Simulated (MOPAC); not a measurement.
# PM6-DH+ run of CH3F2GaO (SMILES FC(F)[O][GaH2])

What is the electrostatic solvation energy at fixed shape (COSMO, dmso) of CH3F2GaO at PM6-DH+? 

Program for the calculation: MOPAC 23.2.5.

5 further runs of the same task are left out: 2 that didn't finish, 3 set aside as unsound or not needed.

## Step 1: The molecule

CH3F2GaO: 8 atoms, total charge 0, spin state singlet. SMILES: `FC(F)[O][GaH2]`. Geometry: a GFN2-xTB relaxation, a rough one for these elements and not checked as a minimum. This is one conformer, not always the lowest.

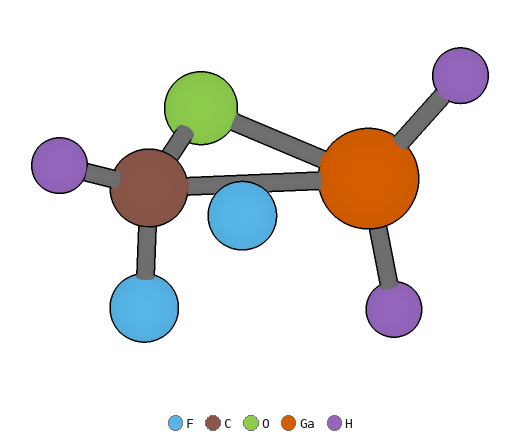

Viewed from a chosen angle; fluorine blue, carbon brown, oxygen green, gallium orange, hydrogen purple.

## Step 2: A single-point energy at PM6-DH+

Contents of job.mop:

```
PM6-DH+ 1SCF CHARGE=0 PL THREADS=1 AUX(PRECISION=6)
CH3F2GaO
FC(F)[O][GaH2]
F     -0.504660 +1    -1.153270 +1     1.126550 +1
C      0.342890 +1    -0.093820 +1     1.043750 +1
F      1.193170 +1    -0.617870 +1    -0.138170 +1
O     -0.200440 +1     0.978640 +1     0.673950 +1
Ga    -0.489190 +1     0.372500 +1    -1.130390 +1
H      1.036880 +1    -0.105610 +1     1.891460 +1
H      0.157240 +1     1.349490 +1    -2.123380 +1
H     -1.535880 +1    -0.730070 +1    -1.343780 +1
```

Started as:

```
$ mopac job.mop
```

job.out:

```text
MOPAC v23.2.5
PM6-DH+ CALCULATION RESULTS
[...]
           Empirical Formula: C H3 O F2 Ga  =     8 atoms
      MOLECULAR POINT GROUP   :   C1
[...]
          *                 WARNING                   *
          *                                           *
[...]
          *              END OF WARNING               *
          *                                           *
[...]
     SCF FIELD WAS ACHIEVED
[...]
          FINAL HEAT OF FORMATION =       -145.62160 KCAL/MOL =    -609.28079 KJ/MOL
          COSMO AREA              =        107.66 SQUARE ANGSTROMS
          COSMO VOLUME            =         94.31 CUBIC ANGSTROMS
          IONIZATION POTENTIAL    =         12.047064 EV
          HOMO LUMO ENERGIES (EV) =        -12.047 -0.622
          NO. OF FILLED LEVELS    =         15
          MOLECULAR WEIGHT        =        138.7659         POINT GROUP:  C1
[...]
                             CARTESIAN COORDINATES
   1    F       -0.504660000    -1.153270000     1.126550000
   2    C        0.342890000    -0.093820000     1.043750000
   3    F        1.193170000    -0.617870000    -0.138170000
   4    O       -0.200440000     0.978640000     0.673950000
   5   Ga       -0.489190000     0.372500000    -1.130390000
   6    H        1.036880000    -0.105610000     1.891460000
   7    H        0.157240000     1.349490000    -2.123380000
   8    H       -1.535880000    -0.730070000    -1.343780000
           Empirical Formula: C H3 O F2 Ga  =     8 atoms
      MOLECULAR POINT GROUP   :   C1
[...]
              NET ATOMIC CHARGES AND DIPOLE CONTRIBUTIONS
  ATOM NO.   TYPE          CHARGE      No. of ELECS.   s-Pop       p-Pop
    1          F          -0.241126        7.2411     1.97259     5.26854
    2          C           0.537655        3.4623     1.13039     2.33195
    3          F          -0.379873        7.3799     1.97965     5.40022
    4          O          -0.458408        6.4584     1.80011     4.65830
    5         Ga           0.059511        2.9405     1.31217     1.62832
    6          H           0.167308        0.8327     0.83269
    7          H           0.151483        0.8485     0.84852
    8          H           0.163449        0.8366     0.83655
 DIPOLE           X         Y         Z       TOTAL
 POINT-CHG.    -0.664     0.496    -1.244     1.495
 HYBRID         0.257    -0.002     0.558     0.614
 SUM           -0.407     0.494    -0.686     0.938
[...]
 * JOB ENDED NORMALLY *
[...]
```

It took 0.04 s on 1 thread of Arm Neoverse N1, shared host.

## Step 3: The energy at PM6-DH+ (COSMO dmso)

Contents of job.mop:

```
PL EPS=46.8 1SCF PM6-DH+ AUX(PRECISION=6) T=10M THREADS=1
CH3F2GaO
FC(F)[O][GaH2]
F -0.504660 1 -1.153270 1 1.126550 1
C 0.342890 1 -0.093820 1 1.043750 1
F 1.193170 1 -0.617870 1 -0.138170 1
O -0.200440 1 0.978640 1 0.673950 1
Ga -0.489190 1 0.372500 1 -1.130390 1
H 1.036880 1 -0.105610 1 1.891460 1
H 0.157240 1 1.349490 1 -2.123380 1
H -1.535880 1 -0.730070 1 -1.343780 1
```

Started as:

```
$ mopac job.mop
```

job.out:

```text
MOPAC v23.2.5
PM6-DH+ CALCULATION RESULTS
[...]
           Empirical Formula: C H3 O F2 Ga  =     8 atoms
      MOLECULAR POINT GROUP   :   C1
[...]
          *                 WARNING                   *
          *                                           *
[...]
          *              END OF WARNING               *
          *                                           *
[...]
     SCF FIELD WAS ACHIEVED
[...]
          FINAL HEAT OF FORMATION =       -151.33484 KCAL/MOL =    -633.18499 KJ/MOL
          VAN DER WAALS AREA      =        107.66 SQUARE ANGSTROMS
          DIELECTRIC ENERGY       =         -0.27662 EV
          COSMO AREA              =        107.66 SQUARE ANGSTROMS
          COSMO VOLUME            =         94.31 CUBIC ANGSTROMS
          IONIZATION POTENTIAL    =         12.119954 EV
          HOMO LUMO ENERGIES (EV) =        -12.120 -0.535
          NO. OF FILLED LEVELS    =         15
          MOLECULAR WEIGHT        =        138.7659         POINT GROUP:  C1
[...]
                             CARTESIAN COORDINATES
   1    F       -0.504660000    -1.153270000     1.126550000
   2    C        0.342890000    -0.093820000     1.043750000
   3    F        1.193170000    -0.617870000    -0.138170000
   4    O       -0.200440000     0.978640000     0.673950000
   5   Ga       -0.489190000     0.372500000    -1.130390000
   6    H        1.036880000    -0.105610000     1.891460000
   7    H        0.157240000     1.349490000    -2.123380000
   8    H       -1.535880000    -0.730070000    -1.343780000
           Empirical Formula: C H3 O F2 Ga  =     8 atoms
      MOLECULAR POINT GROUP   :   C1
[...]
              NET ATOMIC CHARGES AND DIPOLE CONTRIBUTIONS
  ATOM NO.   TYPE          CHARGE      No. of ELECS.   s-Pop       p-Pop
    1          F          -0.261152        7.2612     1.97202     5.28913
    2          C           0.558909        3.4411     1.13861     2.30248
    3          F          -0.409370        7.4094     1.97935     5.43002
    4          O          -0.496309        6.4963     1.79792     4.69839
    5         Ga           0.053905        2.9461     1.32659     1.61950
    6          H           0.202324        0.7977     0.79768
    7          H           0.169086        0.8309     0.83091
    8          H           0.182606        0.8174     0.81739
 DIPOLE           X         Y         Z       TOTAL
 POINT-CHG.    -0.653     0.526    -1.304     1.550
 HYBRID         0.169     0.026     0.501     0.529
 SUM           -0.484     0.552    -0.803     1.088
[...]
 * JOB ENDED NORMALLY *
[...]
```

Wall time 0.04 s (1 thread of Arm Neoverse N1, shared host).

## Step 4: What came out

Level: PM6-DH+.

| quantity | value |
| --- | --- |
| gas phase: dipole moment | 0.94 D |
| gas phase: HOMO energy | -12.05 eV |
| gas phase: LUMO energy | -0.62 eV |
| gas phase: HOMO–LUMO gap | 11.43 eV |
| gas phase: heat of formation | -145.6 kcal/mol |
| COSMO, dmso: dipole moment | 1.09 D |
| COSMO, dmso: HOMO energy | -12.12 eV |
| COSMO, dmso: LUMO energy | -0.54 eV |
| COSMO, dmso: HOMO–LUMO gap | 11.58 eV |
| COSMO, dmso: heat of formation | -151.3 kcal/mol |
| energy change from gas to solvent at fixed shape | -0.248 eV |

The solvent model (COSMO, dmso) lowers the energy by 0.25 eV (−23.9 kJ/mol) at the same shape. It holds the electrostatic part alone, without cavity or dispersion terms.
